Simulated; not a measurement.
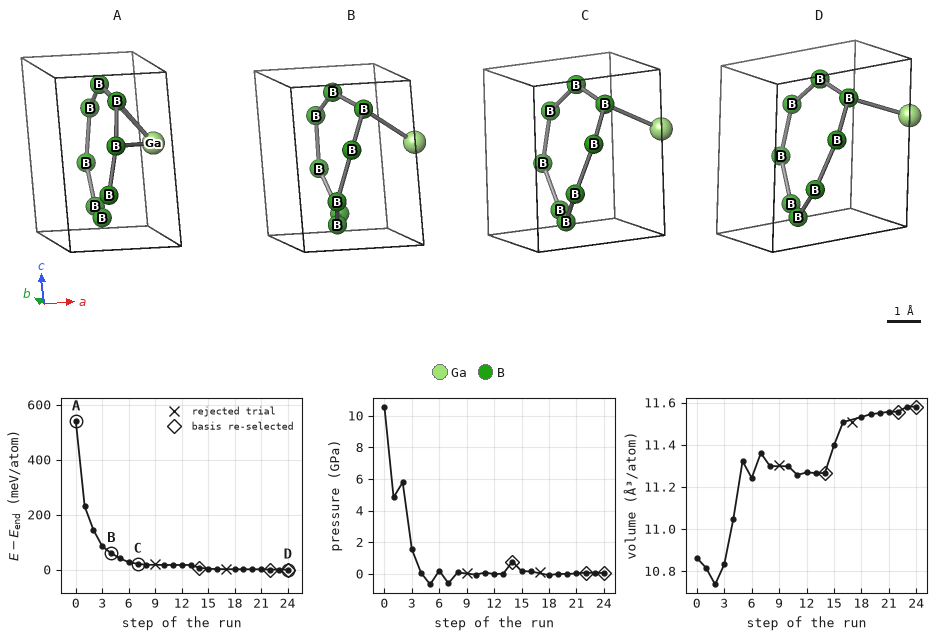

Frames of a relaxation of a crystal of GaB8 (a generated structure, set up in P1) (coarse preliminary run), marked on the history of the run. The picture is a ball-and-stick view of the cell of the calculation, reduced to other axes, seen slightly off an axis. Lengths and directions refer to the drawn axes.

The calculation used DFT PBE, scalar-relativistic, plane waves, PAW.

The input:
```yaml
crystal:
  lattice:
    - [-0.0371905247, 0.040261241, 3.4566203077]
    - [2.9993982054, -4.8250908013, -0.0872415807]
    - [2.9012148336, 4.7647835418, 0.0240797055]
  atoms:
    - { symbol: Ga, position: [-0.0510778479, 0.4538298467, 0.4144104129] }
    - { symbol: B, position: [0.5849160881, 0.1735197657, 0.1726204488] }
    - { symbol: B, position: [0.5082129163, 0.856399197, 0.8730748329] }
    - { symbol: B, position: [0.5066807734, 0.278375962, 0.7630576848] }
    - { symbol: B, position: [0.4493567822, 0.7123846634, 0.207593106] }
    - { symbol: B, position: [0.519746412, 0.106146663, 0.4428488081] }
    - { symbol: B, position: [0.4885407411, 0.8909994822, 0.6177909887] }
    - { symbol: B, position: [0.5124893732, 0.4158905535, 0.0677427436] }
    - { symbol: B, position: [0.4811347617, 0.6124538664, 0.9408609743] }
basis:
  ecutwfc: 420
kpoints:
  mp_grid: { grid: [6, 4, 4] }
hamiltonian:
  xc: pbe
scf:
  occupations: { method: gaussian, width: 0.2 }
  lower_state_search: "off"
output:
  forces: true
  stress: true
  eigenvalues: true
relax:
  adjacent_minimum: "off"
  f_tol: 0.025
  max_steps: 60
  cell: { stress_tol: 0.25 }
```

Command:
```bash
dft run input.yaml --threads 1 --pin off --max-ram 2560MiB --backend cpu --events-out ev --progress --plain --runs-dir out
```

### What happens along the run?

The atom that moves furthest relative to the cell is Ga1 (1.02 Å roughly along [3 0 1]). Largest moves by element: Ga 1.02 Å, B 0.36 Å. Cell: a 3.457 → 4.178 Å (+20.9 %), b 5.579 → 5.516 Å (−1.1 %), c 5.682 → 5.506 Å (−3.1 %), α 63.2° → 64.7°, β 88.2° → 77.1°, γ 89.5° → 103.0°. Volume +6.6 %. Some distances before and after: Ga1–B4 3.229 → 2.325 Å, Ga1–B9 3.229 → 2.431 Å, Ga1–B3 3.171 → 2.554 Å, Ga1–B8 2.391 → 2.999 Å. New near contacts form: B5–B7 (2.05 → 1.67 Å). Bond angles that change, for instance: Ga1–B2–B3 148.6° → 113.4°, Ga1–B2–B8 79.6° → 103.5°, Ga1–B2–B6 84.4° → 103.6°. The space group, which depends on the tolerance, stays P1 (No. 1). Over 19 accepted moves (24 points after the start) the energy falls by 539 meV per atom. The largest force component goes from 14 to 0.02 eV/Å. The pressure goes from 10.57 to 0.05 GPa. The line search rejected the trial steps at points 9, 17 of the run, counted from 0. At 3 points the geometry stayed and the basis and grid were re-selected for the new cell (energy shift of 10.0 meV per atom at most each time). Energy changes below include the shifts from bases selected anew. From step 0 to 4: Ga1 moves most (0.66 Å), volume +1.7 %, energy −479 meV per atom. From step 4 to 7: B3 moves most (0.23 Å), volume +2.8 %, energy −39.0 meV per atom. From step 7 to 24: B7 moves most (0.10 Å), volume +1.9 %, energy −21.0 meV per atom.

| step | E − E(0), meV/atom | largest force component, eV/Å | pressure, GPa | volume, Å³/atom | note |
| --- | --- | --- | --- | --- | --- |
| 0 | 0.00 | 13.9218 | 10.57 | 10.863 |  |
| 1 | -308.90 | 6.5138 | 4.84 | 10.816 |  |
| 2 | -394.95 | 3.8515 | 5.78 | 10.737 |  |
| 3 | -454.42 | 1.4436 | 1.55 | 10.832 |  |
| 4 | -478.92 | 0.4919 | 0.07 | 11.049 |  |
| 5 | -497.96 | 0.3784 | -0.68 | 11.322 |  |
| 6 | -512.09 | 0.3055 | 0.20 | 11.242 |  |
| 7 | -517.90 | 0.4848 | -0.61 | 11.360 |  |
| 8 | -521.21 | 0.1461 | 0.08 | 11.298 |  |
| 9 | -519.35 | 0.2800 | 0.03 | 11.305 | rejected |
| 10 | -521.86 | 0.0399 | -0.06 | 11.298 |  |
| 11 | -522.00 | 0.0534 | 0.08 | 11.256 |  |
| 12 | -522.06 | 0.0344 | -0.02 | 11.268 |  |
| 13 | -522.08 | 0.0138 | 0.01 | 11.266 |  |
| 14 | -532.12 | 0.0222 | 0.78 | 11.266 | same geometry, new basis |
| 15 | -535.44 | 0.0670 | 0.16 | 11.397 |  |
| 16 | -536.97 | 0.0871 | 0.15 | 11.508 |  |
| 17 | -536.77 | 0.1484 | 0.12 | 11.509 | rejected |
| 18 | -537.48 | 0.0479 | -0.09 | 11.531 |  |
| 19 | -537.59 | 0.0805 | 0.00 | 11.545 |  |
| 20 | -537.64 | 0.0339 | -0.02 | 11.550 |  |
| 21 | -537.65 | 0.0171 | 0.02 | 11.557 |  |
| 22 | -538.79 | 0.0169 | 0.07 | 11.557 | same geometry, new basis |
| 23 | -538.88 | 0.0205 | 0.05 | 11.581 |  |
| 24 | -538.92 | 0.0205 | 0.05 | 11.581 | same geometry, new basis |

Cost: the PBE cell relaxation behind this (9 atoms in its input) took 8 min on one thread of Intel Xeon at 2.7 GHz, with a peak memory of 0.45 GiB. The host was shared with other jobs. The program was a development build.
